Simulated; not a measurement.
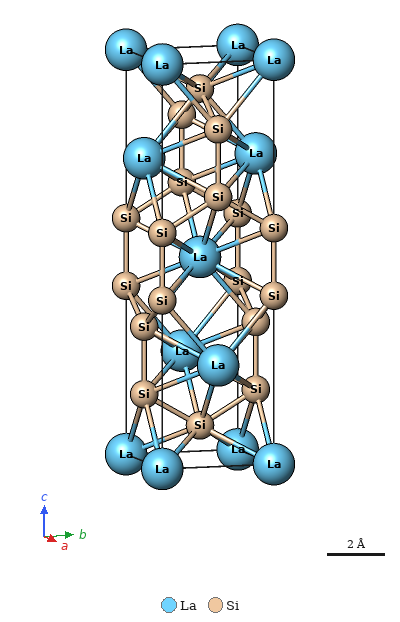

**Figure 1.** The input geometry (ball-and-stick view of the cell 2 times as large as that of the calculation, set on its symmetry axes, seen slightly off an axis). An atom can appear more than once, as a periodic image. Near neighbours in the periodic cell (some may lie outside the picture): La has 12 Si at 3.20 Å; Si has 6 La at 3.20 Å and 3 Si at 2.41 to 2.43 Å.

## Single-point calculation, with input and output: LaSi2

- system: LaSi2 (I4₁/amd, 6 atoms in the cell)
- method: DFT PBEsol, scalar-relativistic, plane waves, PAW, no spin polarisation

The structure was built on a prototype by a generator; it need not be a known phase. Figures and captions count atoms from 1; the log counts them from 0 in places.

### The input
```yaml
crystal:
  lattice:
    - [-2.09157777, 2.09157777, 7.2723642]
    - [2.09157777, -2.09157777, 7.2723642]
    - [2.09157777, 2.09157777, -7.2723642]
  atoms:
    - { symbol: La, position: [0.0, 0.0, 0.0] }
    - { symbol: La, position: [0.75, 0.25, 0.5] }
    - { symbol: Si, position: [0.4165, 0.4165, 0.0] }
    - { symbol: Si, position: [0.1665, 0.6665, 0.5] }
    - { symbol: Si, position: [0.3335, 0.8335, 0.5] }
    - { symbol: Si, position: [0.5835, 0.5835, 0.0] }
basis:
  ecutwfc: 420
kpoints:
  mp_grid: { grid: [6, 6, 6] }
hamiltonian:
  xc: pbesol
scf:
  occupations: { method: gaussian, width: 0.1 }
output:
  forces: true
  stress: true
  eigenvalues: true
```

Run on 8 threads of Arm Neoverse V2, 24 GiB of memory available, shared host.

Launch command:
```bash
dft run input.yaml --threads 8 --pin off --max-ram 14336MiB --backend cpu --events-out ev --progress --plain --runs-dir out
```

### The program's output
```
basis.fft_grid_basis auto: the FFT boxes are laid along the combinations [[1, 0, 1], [0, 1, 1], [0, 0, 1]] of the cell's own vectors, 4.183, 4.183 and 7.851 Å long. The dense box has 30×30×54 points. Along the cell's own vectors, as sized, it would have 54×54×54, 3.24 times as many. Of the 16 symmetry operations that the crystal satisfies within crystal.symmetry.tolerance (time reversal apart; of a slab, those that keep its plane) the dense box along the cell's own vectors carries 16, and the one as laid loses 12 of those. basis.fft_grid_basis: typed keeps the cell's own vectors: state it where this run's energies or levels are differenced outside the engine with another run's, or held beside a run that keeps those vectors.
Engine: dft, aarch64-unknown-linux-gnu
Pseudopotentials: kind: paw
Pseudopotential: La, paw, valence charge 11, recommended cutoff 420 eV (normal), La.paw
Pseudopotential: Si, paw, valence charge 4, recommended cutoff 420 eV (normal), Si.paw
Functional definition: PBEsol
  exchange = pbesol_x
  correlation = pbesol_c
Crystal: 6 atoms, lattice volume = 127.258 Å³
Basis set: ecut = 420 eV, 2453 PW (Γ), FFT grids on a1+a3, a2+a3, a3, exchange–correlation on 60×60×108 points (8 copies of the dense FFT grid, shifted against one another)
Bands: 25, of which v1, the nominal top of the filled ones, is band 19 counted from 1 (18 counted from 0)
Symmetry: 16 space group operations
Space group: I41/amd (ITA 141), of the structure as read, at distance tolerance 5.0e-5 Å
k-points: 30 of 216
Non-local potential: La, projectors of the file, l = 0: 3, l = 1: 2, l = 2: 2, l = 3: 3
Non-local potential: Si, projectors of the file, l = 0: 2, l = 1: 2, l = 2: 2
PAW form: soft (Blöchl's): semilocal exchange-correlation on the pseudo side does not see the compensation charge
PAW frozen core: La, regenerated for the run's functional, and the local potential with it (the file was generated under x = pbe(κ = 0.804, μ = 0.2195149727645171), c = pbe(β = 0.06672455060314922))
PAW frozen core: Si, regenerated for the run's functional, and the local potential with it (the file was generated under x = pbe(κ = 0.804, μ = 0.2195149727645171), c = pbe(β = 0.06672455060314922))
PAW one-centre angular grid: La, 590 points (default); XC on 64 Gauss nodes
PAW one-centre angular grid: Si, 110 points (default); XC on 64 Gauss nodes
Initial density: superposition of atomic densities (neutral atoms: chi_scale 0, normalization atom), corrected by the library's trained network
Initial wavefunctions: pseudopotential atomic-orbital guess
Functional: x = pbesol(κ = 0.804, μ = 0.12345679012345678), c = pbesol(β = 0.046)
SCF iter   1: F=—  HF=-14812.859227 eV  |F-HF|=—  |Δ(HF+E_count)|=         —  Δρ=2.90e-3  dr2=2.45e-2  ethr=1.77e-3  ⟨swp⟩=7.0  Hψ=4155  notcnv=0
preconditioner: auto → Kerker (q_TF=auto, 2.231 Å⁻¹)  [metal: Δε(μ)=0.029 eV  Ē_g=9.928 eV  σ=0.100 eV  W_gap=0.16  n_scr=24 (ndim 8)  ℏωp=19.2 eV  f_vac=0.000  D(μ)=3.96/eV (n_scr^D=32)]
SCF iter   2: F=—  HF=-14812.853362 eV  |F-HF|=—  |Δ(HF+E_count)|=   5.86e-3  Δρ=1.65e-3  dr2=7.26e-3  ethr=6.44e-5  ⟨swp⟩=2.4  Hψ=1468  notcnv=0  defer=3
SCF iter   3: F=—  HF=-14812.851407 eV  |F-HF|=—  |Δ(HF+E_count)|=   1.95e-3  Δρ=2.58e-4  dr2=1.53e-4  ethr=1.91e-5  ⟨swp⟩=2.1  Hψ=1044  notcnv=0  defer=5
SCF iter   4: F=—  HF=-14812.851381 eV  |F-HF|=—  |Δ(HF+E_count)|=   2.63e-5  Δρ=9.07e-5  dr2=1.38e-5  ethr=4.04e-7  ⟨swp⟩=2.0  Hψ=1138  notcnv=0  defer=5
SCF iter   5: F=—  HF=-14812.851347 eV  |F-HF|=—  |Δ(HF+E_count)|=   3.41e-5  Δρ=1.21e-5  dr2=2.55e-7  ethr=3.64e-8  ⟨swp⟩=2.2  Hψ=1181  notcnv=0  defer=5
SCF iter   6: F=-14812.851347 eV  HF=-14812.851347 eV  |F-HF|=3.57e-9  |Δ(HF+E_count)|=   9.13e-9  Δρ=2.69e-6  dr2=1.04e-8  ethr=2.63e-10  ⟨swp⟩=11.2  Hψ=3894  notcnv=0
SCF 1 converged in 6 iterations: F = -14812.851347 eV  dr2 = 1.04e-8
  greatest PAW one-centre occupation: 0.971 electrons in one spin orbital (limit 2), on the La atom at site 1 (counted from 0), in its partial waves of l = 0
SCF converged after 6 iterations
Free energy (F): -14812.851347 eV
Harris-Foulkes:  -14812.851347 eV  (|F-HF|=3.57e-9)
Internal energy: -14812.831450 eV  (E = F + TS)
E sigma→0 (E₀):  -14812.841399 eV
Entropy (-TS):   -0.019897 eV (-3.316 meV/atom)
Fermi energy:    10.985106 eV
--- Per-component energies (eV) ---
  E_band       = -2.196359
  E_kinetic    = 549.989292
  E_local      = -655.609524  (includes V_loc(G=0)·N_el)
  E_nonlocal   = 297.396196
  E_hartree    = 216.272871
  E_xc         = -499.244539
  E_vxc        = -486.832052  (∫ρ·V_xc dr)
  E_paw        = -12652.996046  (= ΣΔE_a)
  E_vpaw       = -139.687765  (= ΣTr[D̂ρ^β])
  E_aug_tail   = 0.000027  (compensation charges beyond the density's cutoff)
  E_ewald      = -2069.104989
  E_core_change = 0.465262  (= ΣΔE_core)
  E_smearing   = -0.019897  (= −TS)
  E_closure    = -0.000000  (closes the sum)
  Σ components = -14812.851347   (vs F -14812.851347, Δ=0.00e0)
--- Forces (eV/Å), atoms counted from 1 ---
  atom   1  La     0.00000000     0.00000000     0.00000000
  atom   2  La    -0.00000000     0.00000000     0.00000000
  atom   3  Si     0.00000000     0.00000000     0.10450437
  atom   4  Si     0.00000000    -0.00000000     0.10450437
  atom   5  Si     0.00000000     0.00000000    -0.10450437
  atom   6  Si     0.00000000    -0.00000000    -0.10450437
  max |Σ_I F_I| component: 5.20e-18 eV/Å
--- Stress (GPa, compression-positive) ---
       -0.651282       0.000000       0.000000
        0.000000      -0.651282       0.000000
        0.000000       0.000000      -2.329995
  P = ⅓ Tr σ = -1.2109 GPa (-12.109 kbar)
--- Band table (eV; the first three rows and the last of 30) ---
  k-point 0: bands = ["-21.3112", "-21.2696", "-5.5483", "-4.9983", "-4.9983", "-4.9875", "-4.9875", "-4.9055", "-0.1922", "2.2714", "2.9347", "7.7362", "7.7362", "7.9649", "8.4504", "8.9529", "8.9529", "10.1853", "10.3637", "10.4995", "11.8327", "12.2817", "12.2817", "12.3547", "12.3547"]
  k-point 1: bands = ["-21.2970", "-21.2615", "-5.4529", "-5.1668", "-5.1136", "-5.1072", "-5.0790", "-4.8914", "0.3843", "2.2709", "3.1886", "6.5197", "6.5437", "7.7304", "8.1765", "9.1336", "10.1891", "10.2885", "10.3798", "10.7457", "10.9518", "11.5355", "12.2892", "12.7666", "12.9983"]
  k-point 2: bands = ["-21.2673", "-21.2475", "-5.3545", "-5.3260", "-5.3006", "-5.2606", "-5.1765", "-4.9236", "1.2114", "2.4656", "2.6192", "5.2061", "6.6186", "6.9979", "7.6655", "9.1402", "9.2339", "9.5491", "10.6129", "11.6158", "11.9508", "12.8291", "12.9806", "13.1691", "13.2254"]
  k-point 29: bands = ["-21.2905", "-21.2905", "-5.2516", "-5.2516", "-5.0506", "-5.0506", "-4.9338", "-4.9338", "0.6458", "0.6458", "5.2556", "5.2556", "7.7444", "7.7444", "8.8977", "8.8977", "8.9588", "8.9588", "11.5866", "11.5866", "12.0727", "12.0727", "12.8515", "12.8515", "12.9956"]
```

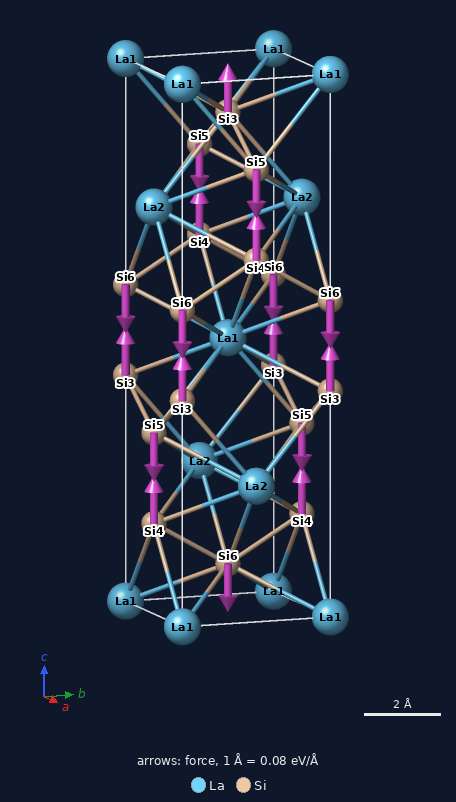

**Figure 2.** Forces on the atoms as pink arrows (ball-and-stick view of the cell 2 times as large as that of the calculation, set on its symmetry axes, seen slightly off an axis; atoms are numbered from 1 in the order of the input). The largest act on all 4 Si atoms (0.10 eV/Å). The geometry is not a stationary point of this energy.

### Summary

```tsv
quantity	value
outcome	converged
space group (tolerance 0.01 Å)	I4₁/amd (141)
electrons treated	38
free energy	−14812.8513 eV
Fermi energy	10.985 eV
gap on the k-point mesh	none (metallic)
pressure	−1.21 GPa
largest force (length of the vector)	0.105 eV/Å
wall time	1.3 s (CPU time 8.1 s)
peak memory	0.57 GiB
```
